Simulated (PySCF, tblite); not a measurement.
# C4H13AsNSi2+: geometry, infrared bands and NMR shifts

Wanted: the infrared bands and NMR shifts of C4H13AsNSi2+ (`C=N[Si@@H]([AsH3+])[C@@H]1CC[SiH2]1`), by calculation.

Computed with tblite 0.8.0 and PySCF 2.14.0, with density-fitted response routines of our own, on a single molecule in the gas phase. Atoms count from 0, in the outputs and in this text.

**1. The starting structure**

21 atoms, charge 1, multiplicity 1; geometry from: force field or distance geometry start.

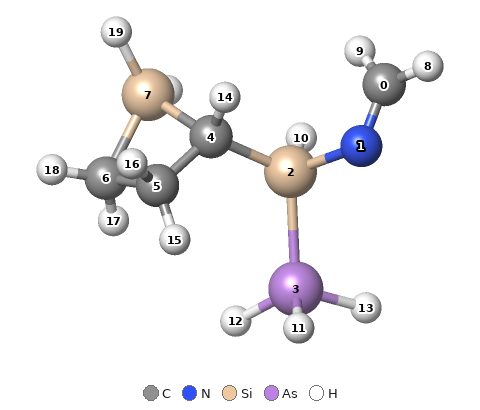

As it starts; carbon grey, nitrogen blue, silicon light orange, arsenic purple, hydrogen white, atoms numbered.

**2. Geometry optimisation with GFN2-xTB**

What the job is given:

```
{"job": {"kind": "relax", "xc": "GFN2-xTB", "basis": "xTB"}, "charge": 1, "multiplicity": 1}
C      1.919900     2.608300    -0.793600
N      1.982400     1.652700     0.054000
Si     1.040500     0.194400    -0.374200
As     2.072600    -1.583100     0.591200
C     -0.694900     0.520700     0.161600
C     -1.294500    -0.328300     1.212800
C     -2.143600    -1.208900     0.332000
Si    -2.015500     0.039200    -1.051800
H      2.483500     3.530400    -0.577200
H      1.302600     2.508600    -1.688700
H      1.087300     0.069100    -1.837100
H      2.300400    -1.387000     2.141900
H      1.354800    -2.955600     0.362100
H      3.517600    -1.730300    -0.050300
H     -0.835500     1.620400     0.407000
H     -0.590700    -0.853800     1.905200
H     -1.995200     0.291000     1.849600
H     -1.613100    -2.170500     0.100400
H     -3.188500    -1.312900     0.684200
H     -3.114600     1.012000    -1.105900
H     -1.584500    -0.499500    -2.323500
```

The run is started by

```
OMP_NUM_THREADS=1 python probes_run.py task.json out
```

The driver reads the jobs from task.json and runs them one after another.

Standard output:

```text
step      E/eV     max force
  0    -637.42598    3.087
  1    -637.86151    1.271
  2    -638.02693    1.118
  3    -638.16689    1.142
  4    -638.27232    1.493
  5    -638.37995    1.096
  6    -638.45171    0.701
  7    -638.48192    0.539
  8    -638.51812    0.659
  9    -638.55109    0.692
 10    -638.59607    0.547
 11    -638.64093    0.607
 12    -638.67813    0.599
 13    -638.71012    0.485
 14    -638.74282    0.416
 15    -638.76964    0.417
 16    -638.78819    0.305
 17    -638.80156    0.234
 18    -638.81533    0.245
 19    -638.82879    0.251
 20    -638.83818    0.195
 21    -638.84377    0.176
 22    -638.84868    0.170
 23    -638.85456    0.213
 24    -638.86026    0.230
 25    -638.86488    0.165
 26    -638.86873    0.186
 27    -638.87319    0.164
 28    -638.88063    0.214
 29    -638.88745    0.208
 30    -638.89270    0.172
 31    -638.89636    0.154
 32    -638.89884    0.106
 33    -638.90143    0.109
 34    -638.90461    0.133
 35    -638.90792    0.130
 36    -638.91054    0.114
 37    -638.91238    0.103
 38    -638.91410    0.096
 39    -638.91612    0.092
 40    -638.91809    0.090
 41    -638.91960    0.081
 42    -638.92072    0.067
 43    -638.92175    0.065
 44    -638.92277    0.071
 45    -638.92363    0.067
 46    -638.92433    0.057
 47    -638.92515    0.064
 48    -638.92638    0.094
 49    -638.92813    0.114
 50    -638.93005    0.123
 51    -638.93178    0.105
 52    -638.93342    0.101
 53    -638.93532    0.130
 54    -638.93777    0.157
 55    -638.94043    0.123
 56    -638.94242    0.092
 57    -638.94366    0.074
 58    -638.94480    0.088
 59    -638.94613    0.084
 60    -638.94744    0.083
 61    -638.94862    0.083
 62    -638.94979    0.094
 63    -638.95112    0.105
 64    -638.95273    0.080
 65    -638.95357    0.068
 66    -638.95432    0.068
 67    -638.95522    0.078
 68    -638.95662    0.092
 69    -638.95823    0.083
 70    -638.95935    0.101
 71    -638.96002    0.061
 72    -638.96073    0.055
 73    -638.96148    0.058
 74    -638.96220    0.048
 75    -638.96271    0.059
 76    -638.96330    0.053
 77    -638.96410    0.065
 78    -638.96512    0.073
 79    -638.96606    0.067
 80    -638.96671    0.052
 81    -638.96720    0.058
 82    -638.96770    0.055
 83    -638.96821    0.051
 84    -638.96868    0.046
 85    -638.96910    0.043
 86    -638.96949    0.040
 87    -638.96990    0.047
 88    -638.97029    0.060
 89    -638.97072    0.058
 90    -638.97123    0.053
 91    -638.97182    0.050
 92    -638.97255    0.060
 93    -638.97334    0.063
 94    -638.97402    0.074
 95    -638.97468    0.069
 96    -638.97542    0.076
 97    -638.97644    0.097
 98    -638.97760    0.087
 99    -638.97848    0.062
100    -638.97892    0.043
101    -638.97924    0.050
102    -638.97959    0.034
103    -638.98006    0.053
104    -638.98041    0.048
105    -638.98068    0.041
106    -638.98090    0.034
107    -638.98112    0.037
108    -638.98136    0.035
109    -638.98160    0.039
110    -638.98187    0.055
111    -638.98222    0.054
112    -638.98270    0.065
113    -638.98326    0.061
114    -638.98382    0.047
115    -638.98437    0.051
116    -638.98495    0.066
117    -638.98567    0.086
118    -638.98641    0.082
119    -638.98706    0.070
120    -638.98761    0.067
121    -638.98836    0.065
122    -638.98908    0.080
123    -638.98995    0.077
124    -638.99057    0.043
125    -638.99090    0.043
126    -638.99111    0.043
127    -638.99135    0.036
128    -638.99161    0.028
129    -638.99183    0.027
130    -638.99201    0.031
131    -638.99218    0.035
132    -638.99238    0.037
133    -638.99260    0.038
134    -638.99279    0.039
135    -638.99292    0.031
136    -638.99302    0.023
137    -638.99311    0.025
138    -638.99322    0.034
139    -638.99336    0.032
140    -638.99352    0.038
141    -638.99367    0.042
142    -638.99381    0.037
143    -638.99393    0.031
144    -638.99405    0.025
145    -638.99416    0.023
146    -638.99425    0.023
147    -638.99436    0.031
148    -638.99454    0.038
149    -638.99483    0.039
150    -638.99525    0.042
151    -638.99573    0.046
152    -638.99618    0.045
153    -638.99661    0.041
154    -638.99706    0.043
155    -638.99750    0.038
156    -638.99787    0.044
157    -638.99821    0.057
158    -638.99861    0.054
159    -638.99927    0.052
160    -639.00020    0.058
161    -639.00098    0.051
162    -639.00155    0.048
163    -639.00190    0.046
164    -639.00218    0.041
165    -639.00250    0.031
166    -639.00276    0.038
167    -639.00304    0.042
168    -639.00327    0.030
169    -639.00345    0.025
170    -639.00360    0.027
171    -639.00375    0.026
172    -639.00393    0.023
173    -639.00412    0.031
174    -639.00431    0.038
175    -639.00451    0.050
176    -639.00472    0.043
177    -639.00494    0.029
178    -639.00513    0.031
179    -639.00529    0.028
180    -639.00544    0.037
181    -639.00561    0.037
182    -639.00582    0.040
183    -639.00607    0.045
184    -639.00631    0.037
185    -639.00649    0.035
186    -639.00663    0.029
187    -639.00681    0.025
188    -639.00718    0.046
189    -639.00753    0.043
190    -639.00812    0.057
191    -639.00785    0.067
192    -639.00881    0.043
193    -639.00912    0.050
194    -639.00986    0.069
195    -639.01095    0.082
196    -639.01077    0.197
197    -639.01400    0.146
198    -639.01612    0.106
199    -639.01387    0.296
200    -639.01913    0.122
201    -639.02049    0.095
202    -639.02360    0.089
203    -639.02351    0.273
204    -639.02731    0.113
205    -639.02893    0.092
206    -639.03071    0.171
207    -639.03296    0.209
208    -639.03543    0.086
209    -639.03792    0.093
210    -639.03910    0.125
211    -639.04074    0.115
212    -639.04242    0.099
213    -639.04403    0.106
214    -639.04518    0.065
215    -639.04604    0.102
216    -639.04691    0.087
217    -639.04794    0.108
218    -639.04914    0.104
219    -639.05038    0.081
220    -639.05120    0.070
221    -639.05225    0.050
222    -639.05290    0.049
223    -639.05339    0.049
224    -639.05388    0.047
225    -639.05440    0.049
226    -639.05493    0.053
227    -639.05558    0.059
228    -639.05642    0.070
229    -639.05737    0.062
230    -639.05807    0.055
231    -639.05846    0.043
232    -639.05869    0.036
233    -639.05886    0.033
234    -639.05901    0.037
235    -639.05918    0.043
236    -639.05940    0.040
237    -639.05962    0.031
238    -639.05980    0.022
239    -639.05993    0.021
240    -639.06004    0.025
241    -639.06015    0.022
242    -639.06025    0.019
243    -639.06033    0.017
244    -639.06039    0.017
245    -639.06044    0.018
246    -639.06049    0.017
247    -639.06054    0.012
248    -639.06057    0.008
```

Hardware: 1 thread of AMD EPYC 7R13, shared host.

The steps of the relaxation: (not every step is listed)

```csv
step,energy from step 0 (eV),largest force (eV/Å)
0,0.0000,3.0871
1,-0.4355,1.2713
2,-0.6010,1.1183
3,-0.7409,1.1418
4,-0.8463,1.4935
5,-0.9540,1.0958
6,-1.0257,0.7009
7,-1.0559,0.5390
8,-1.0921,0.6592
31,-1.4704,0.1536
54,-1.5118,0.1566
77,-1.5381,0.0645
100,-1.5529,0.0430
123,-1.5640,0.0770
146,-1.5683,0.0229
169,-1.5775,0.0249
192,-1.5828,0.0431
215,-1.6201,0.1021
238,-1.6338,0.0219
243,-1.6344,0.0166
244,-1.6344,0.0171
245,-1.6345,0.0182
246,-1.6345,0.0172
247,-1.6346,0.0123
248,-1.6346,0.0080
```

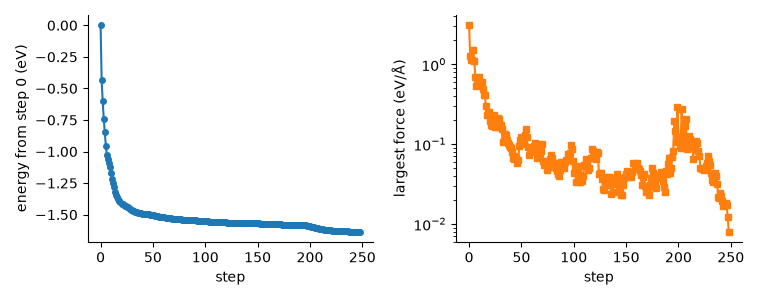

Energy and force, step by step.

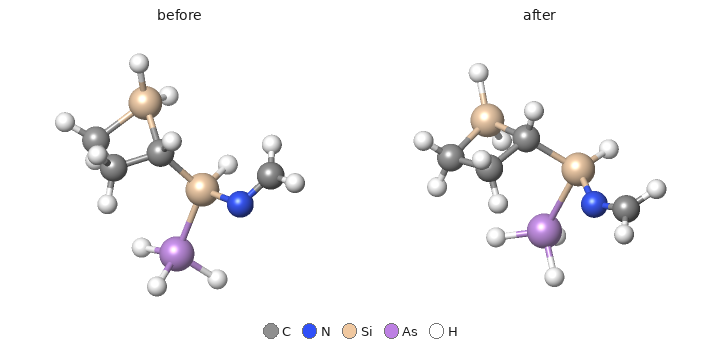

The geometry before (left) and after (right).

Distances of close pairs at the start and the end, largest changes first:

```csv
bond,before (Å),after (Å),change (Å)
Si2–As3,2.271,2.493,+0.222
As3–H13,1.588,1.475,-0.113
As3–H11,1.580,1.472,-0.107
C4–Si7,1.857,1.948,+0.091
As3–H12,1.566,1.475,-0.090
N1–Si2,1.788,1.709,-0.079
C4–C5,1.478,1.549,+0.071
C4–H14,1.135,1.088,-0.047
```

The end geometry stands in the next job.

**3. Infrared spectrum with GFN2-xTB**

What the job is given:

```
{"job": {"kind": "ir", "xc": "GFN2-xTB", "basis": "xTB"}, "charge": 1, "multiplicity": 1}
C      2.382752     2.676288     0.146416
N      1.731156     1.603582     0.102785
Si     0.758185     0.736575    -1.003496
As     1.607916    -1.463997    -0.197296
C     -1.015958     0.619084    -0.383902
C     -1.139341     0.189710     1.099762
C     -2.039915    -1.051785     0.956450
Si    -2.041900    -0.937858    -0.948953
H      2.832927     2.973699     1.089021
H      2.536358     3.341094    -0.702299
H      1.009393     0.665386    -2.448081
H      2.801461    -1.482054     0.664251
H      0.815964    -2.427273     0.590876
H      2.099486    -2.441032    -1.186638
H     -1.551333     1.548379    -0.567559
H     -0.165809    -0.067110     1.541454
H     -1.586715     0.965843     1.715073
H     -1.601751    -1.951930     1.389394
H     -3.009792    -0.915026     1.428200
H     -3.273436    -0.641879    -1.665737
H     -1.158569    -1.922754    -1.620192
```

Standard output:

```text
mode    cm-1     km/mol
  1      43.0      0.23
  2      67.2      0.21
  3      78.5      0.95
  4      90.6      0.43
  5     100.8      0.54
  6     151.0     13.62
  7     155.9      2.33
  8     184.5      5.40
  9     193.0     32.25
 10     231.1      1.38
 11     244.6      2.98
 12     264.3     16.33
 13     350.5     38.71
 14     425.9     27.72
 15     440.4     19.82
 16     453.2      7.53
 17     507.9     28.77
 18     563.0    117.24
 19     600.4    160.35
 20     614.3     88.41
 21     640.0    213.69
 22     701.1     86.24
 23     721.3    103.65
 24     748.5    210.99
 25     783.1     36.90
 26     833.2     41.86
 27     876.3    359.10
 28     899.8     52.76
 29     972.6     57.84
 30     974.7     88.09
 31     992.5     10.99
 32    1005.8     17.22
 33    1018.4     43.93
 34    1044.9     11.72
 35    1065.1     30.27
 36    1119.2      8.47
 37    1176.3      2.97
 38    1194.6     14.99
 39    1212.7      7.68
 40    1270.5      2.62
 41    1421.5      8.58
 42    1446.6      6.27
 43    1469.4      7.07
 44    1730.5    100.88
 45    2069.4    270.24
 46    2091.3    215.08
 47    2103.1    344.69
 48    2123.0    315.74
 49    2191.7    214.56
 50    2339.5    252.42
 51    2860.4     53.47
 52    2955.2     19.97
 53    2972.2     26.78
 54    2993.9      6.29
 55    3006.3      1.18
 56    3022.5      3.16
 57    3033.7     11.17
```

The strongest bands and the atoms that carry them (share of the mass-weighted mode):

```csv
cm⁻¹,km/mol,atoms
640,213.7,"C4 25 %, Si7 14 %, H19 13 %, H10 12 %"
876,359.1,"H11 22 %, H13 22 %, H12 21 %"
2069,270.2,H20 87 %
2091,215.1,H12 87 %
2103,344.7,H13 89 %
2123,315.7,H11 95 %
2192,214.6,H10 96 %
2340,252.4,H19 97 %
```

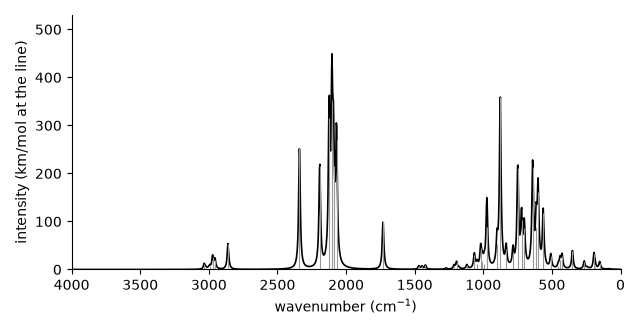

The infrared spectrum from these modes, unscaled. Lines are broadened to a width of 14 cm⁻¹ (Lorentzian).

**4. Nuclear shieldings: PBE0/pcSseg-1**

The job, as its differences from that of step 3:

```diff
@@ -1,2 +1,2 @@
-{"job": {"kind": "ir", "xc": "GFN2-xTB", "basis": "xTB"}, "charge": 1, "multiplicity": 1}
+{"job": {"kind": "nmr", "xc": "PBE0", "basis": "pcSseg-1"}, "charge": 1, "multiplicity": 1}
 C      2.382752     2.676288     0.146416
```

Method: GIAO PBE0/pcSseg-1 NMR shielding, non-relativistic, gas phase.

Standard output:

```text
coarse grid: 78136 points
cycle   1  E = -3028.4167827580  dE =  1.992e-01  |g| = 8.956e-01  |ddm| = 4.247e+00
cycle   2  E = -3028.3230176520  dE =  9.377e-02  |g| = 1.002e+00  |ddm| = 1.369e+00
cycle   3  E = -3028.4959448284  dE = -1.729e-01  |g| = 2.497e-01  |ddm| = 1.035e+00
cycle   4  E = -3028.5089418068  dE = -1.300e-02  |g| = 8.466e-02  |ddm| = 2.385e-01
cycle   5  E = -3028.5101836594  dE = -1.242e-03  |g| = 2.023e-02  |ddm| = 7.650e-02
cycle   6  E = -3028.5102813468  dE = -9.769e-05  |g| = 5.084e-03  |ddm| = 2.179e-02
cycle   7  E = -3028.5102865276  dE = -5.181e-06  |g| = 1.273e-03  |ddm| = 5.451e-03
final grid: 162592 points
cycle   8  E = -3028.5103535263  dE =  1.748e-07  |g| = 1.596e-03  |ddm| = 3.452e-03
cycle   9  E = -3028.5103529164  dE =  6.099e-07  |g| = 2.218e-03  |ddm| = 3.807e-03
cycle  10  E = -3028.5103542003  dE = -1.284e-06  |g| = 1.418e-04  |ddm| = 2.223e-03
cycle  11  E = -3028.5103542057  dE = -5.350e-09  |g| = 3.458e-05  |ddm| = 1.869e-04
cycle  12  E = -3028.5103542059  dE = -2.492e-10  |g| = 3.974e-06  |ddm| = 3.332e-05
converged SCF energy = -3028.5103542059

GIAO shielding tensors (ppm)
atom      isotropic    diamagn.    paramagn.     s11        s22        s33       span
  0 C       -3.257     249.780    -253.038    -88.150    -57.069    135.447    223.597
  1 N     -116.594     333.967    -450.561   -459.161   -147.213    256.590    715.750
  2 Si     319.110     880.198    -561.088    237.156    335.304    384.870    147.714
  3 As    1758.591    2880.049   -1121.458   1692.968   1770.677   1812.129    119.162
  4 C      173.001     261.568     -88.567    152.815    176.802    189.384     36.569
  5 C      156.698     251.527     -94.828    140.632    149.806    179.657     39.024
  6 C      173.862     256.392     -82.530    149.875    174.708    197.003     47.128
  7 Si     374.391     880.468    -506.077    339.844    369.236    414.092     74.248
  8 H       22.746      28.015      -5.269     21.318     21.552     25.369      4.051
  9 H       22.801      26.888      -4.087     20.320     21.782     26.300      5.981
 10 H       24.794      28.015      -3.222     21.263     22.823     30.295      9.032
 11 H       27.253      28.642      -1.388     20.094     20.395     41.271     21.178
 12 H       26.611      30.366      -3.756     19.108     22.476     38.248     19.139
 13 H       27.053      28.230      -1.177     19.866     20.708     40.584     20.718
 14 H       29.258      32.359      -3.102     25.342     27.015     35.416     10.074
 15 H       29.083      34.538      -5.455     25.700     29.342     32.206      6.506
 16 H       28.337      32.083      -3.746     23.867     26.362     34.782     10.915
 17 H       29.969      31.297      -1.328     25.561     28.420     35.927     10.366
 18 H       29.266      29.367      -0.101     25.278     26.056     36.464     11.186
 19 H       26.275      28.879      -2.605     23.130     23.405     32.290      9.160
 20 H       26.868      30.124      -3.256     23.194     27.564     29.846      6.652
```

It took 59 s on 1 thread of AMD EPYC 7R13, shared host; peak memory 1.1 GiB.

Shifts follow as δ = σ(reference) − σ, with reference shieldings (ppm) from runs at the same level and on the same kind of geometry: 1H TMS 31.72, 13C TMS 186.9, 29Si TMS 349.2, 15N NH3 267.7, 75As AsH3 1989. The references are single molecules in the gas phase, so shifts against H2O, NH3, PH3, H3PO4 or CFCl3 are not on the usual liquid scales and can be off by tens of ppm. Shifts against hydride references such as AlH4− lie on their own scale. Atoms listed in one row are averaged.

```csv
atoms,environment,σ (ppm),δ (ppm)
C0,C=N carbon,-3.3,190.2
C5,sp3 CH2 in a ring,156.7,30.2
C4,sp3 CH bonded to 2 Si,173.0,13.9
C6,sp3 CH2 bonded to Si,173.9,13.1
H8,hydrogen on a C=N carbon,22.75,8.97
H9,hydrogen on a C=N carbon,22.80,8.92
H10,"hydrogen on a silicon bonded to C, As, N",24.79,6.92
H19,"hydrogen on a silicon bonded to 2 C, in a 4-membered ring",26.27,5.44
H20,"hydrogen on a silicon bonded to 2 C, in a 4-membered ring",26.87,4.85
"H11, H12, H13",hydrogen on an arsenic bonded to Si,26.97,4.74
H16,hydrogen on an sp3 CH2 in a ring,28.34,3.38
H15,hydrogen on an sp3 CH2 in a ring,29.08,2.63
H14,hydrogen on an sp3 CH bonded to 2 Si,29.26,2.46
H18,hydrogen on an sp3 CH2 bonded to Si,29.27,2.45
H17,hydrogen on an sp3 CH2 bonded to Si,29.97,1.75
N1,imine nitrogen,-116.6,384.3
Si2,"silicon bonded to C, As, N, H",319.1,30.0
Si7,"silicon bonded to 2 C, 2 H, in a 4-membered ring",374.4,-25.2
As3,"arsenic bonded to Si, 3 H",1759,230
```

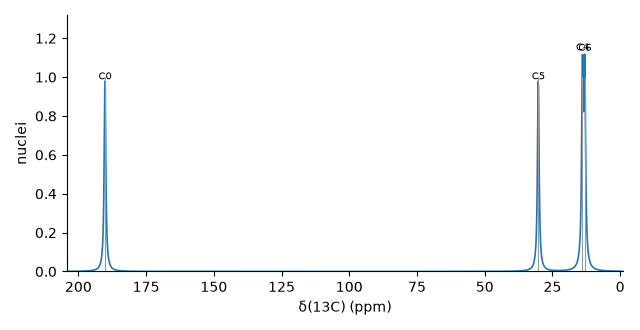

13C lines at the computed shifts, without couplings. Lines are broadened to a width of 0.71 ppm (Lorentzian).

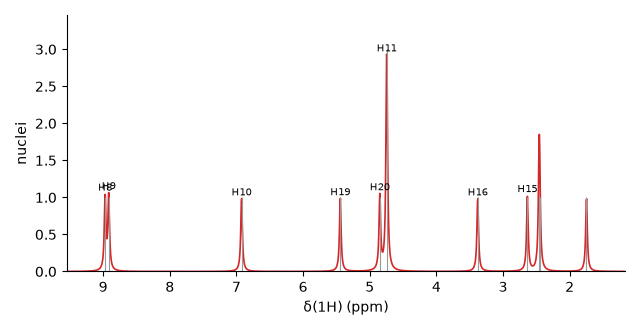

1H lines at the computed shifts, without couplings. Lines are broadened to a width of 0.03 ppm (Lorentzian).

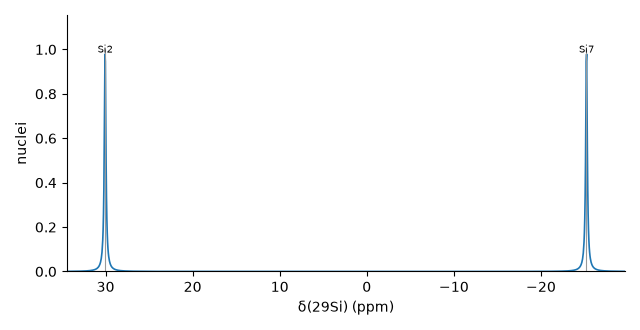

29Si lines at the computed shifts, without couplings. Lines are broadened to a width of 0.22 ppm (Lorentzian).

Charges from the same density, by scheme (e):

```csv
atoms,Mulliken,IAO,Hirshfeld,ESP fit
C0,0.11,-0.02,0.08,0.20
N1,-0.61,-0.55,-0.23,-0.55
Si2,0.98,0.94,0.44,0.86
As3,-0.19,0.36,0.37,0.09
C4,-0.83,-0.66,-0.20,-0.69
C5,-0.18,-0.24,-0.06,0.18
C6,-0.51,-0.54,-0.15,-0.30
Si7,0.65,0.75,0.38,0.49
```

Hirshfeld charges:

C0 0.08; N1 -0.23; Si2 0.44; As3 0.37; C4 -0.20; C5 -0.06; C6 -0.15; Si7 0.38; H8 0.08; H9 0.08; H10 -0.04; H11 0.05; H12 0.05; H13 0.04; H14 0.06; H15 0.03; H16 0.06; H17 0.04; H18 0.06; H19 -0.04; H20 -0.07

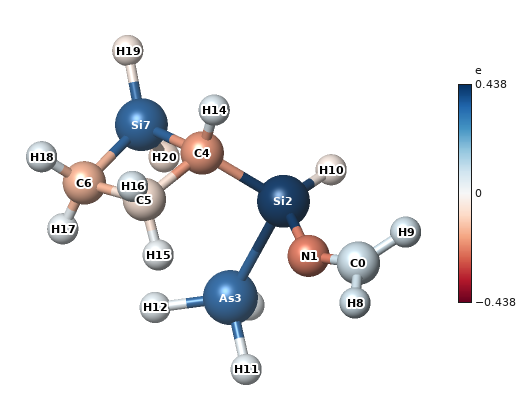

Hirshfeld charges, as colours on the atoms.

Mayer bond orders: C0–N1 1.89, N1–Si2 1.02, Si2–As3 0.52, Si2–C4 0.96, C4–C5 0.95, C5–C6 0.99, C6–Si7 0.94, Si7–C4 0.82.

Ring of atoms C4, C5, C6, Si7: NICS(0) 1.9, NICS(1) -0.1, NICS(1)zz 3.3 ppm (means of both faces).

**5. What came out**

| quantity | value |
| --- | --- |
| strongest single infrared mode (GFN2-xTB) | 876 cm⁻¹, 359 km/mol |
| zero-point energy (GFN2-xTB) | 92.7 kcal/mol |
| 13C shifts against TMS (PBE0/pcSseg-1) | 190.2, 30.2, 13.9, 13.1 ppm |
| 1H shifts against TMS (PBE0/pcSseg-1, means over atoms taken as alike) | 8.97, 8.92, 6.92, 5.44, 4.85, 4.74, 3.38, 2.63, 2.46, 2.45, 1.75 ppm |
| 15N shifts against NH3 (PBE0/pcSseg-1) | 384.3 ppm |
| 29Si shifts against TMS (PBE0/pcSseg-1) | 30.0, -25.2 ppm |
| 75As shifts against AsH3 (PBE0/pcSseg-1) | 230 ppm |

**Reading.** Over 248 steps the energy fell by 1.635 eV; of the close pairs, Si2–As3 changed most, 2.271 to 2.493 Å. All 57 modes are real, so the xTB geometry is a minimum. The strongest single mode, at 876 cm⁻¹, has its largest shares on H11, H13 and H12 (the list is cut at 3 atoms). GFN2-xTB is a fitted tight-binding method: band positions and strengths are rough. Its intensities can rank the bands wrongly. At PBE0/pcSseg-1: The widest tensor belongs to N1: span 716 ppm, with a paramagnetic part of -451 ppm. Spin-orbit coupling is left out, which matters for shieldings and couplings at and beside the heavy atoms.
